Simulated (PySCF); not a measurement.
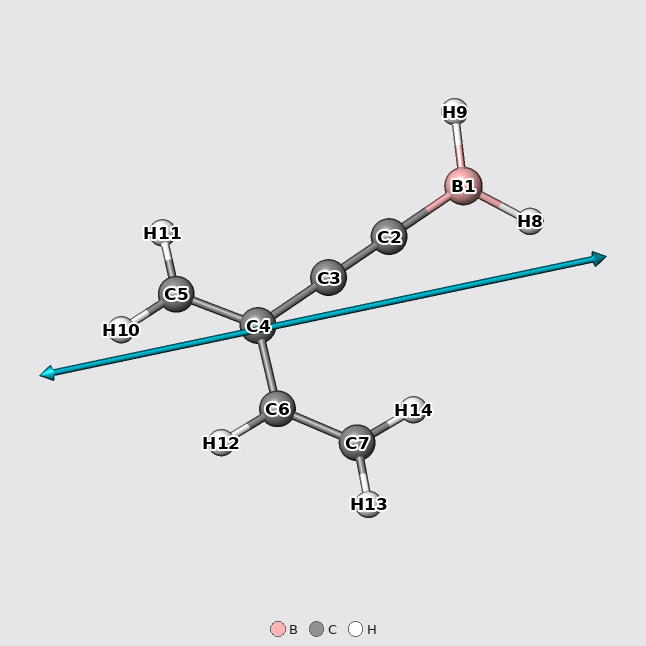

The double arrow shows the direction of the transition dipole to excited singlet state 2 (its length means nothing). The computed structure is the end point of a GFN2-xTB optimisation. No frequency run is at hand to confirm it as a minimum. Level of theory: TDDFT ωB97X-D/def2-SVPD, vertical, gas phase, core orbitals frozen in the response (PySCF 2.14.0).

Where does the transition lie, and how strong is it?

Answer. 4.63 eV (268 nm), oscillator strength 0.26, mainly HOMO → LUMO (weight 0.70); transition dipole 3.82 D.

The geometry is semi-empirical. Around B such bond lengths and angles can be off by a tenth of an ångström or more and by several degrees, and values that hang on the shape move with them.

The TDDFT wB97X-D/def2-SVPD run behind this (14 atoms in its input) took 49 s (wall time) on one thread of Arm Neoverse N1, with a peak memory of 0.81 GiB. The host was shared with other jobs.
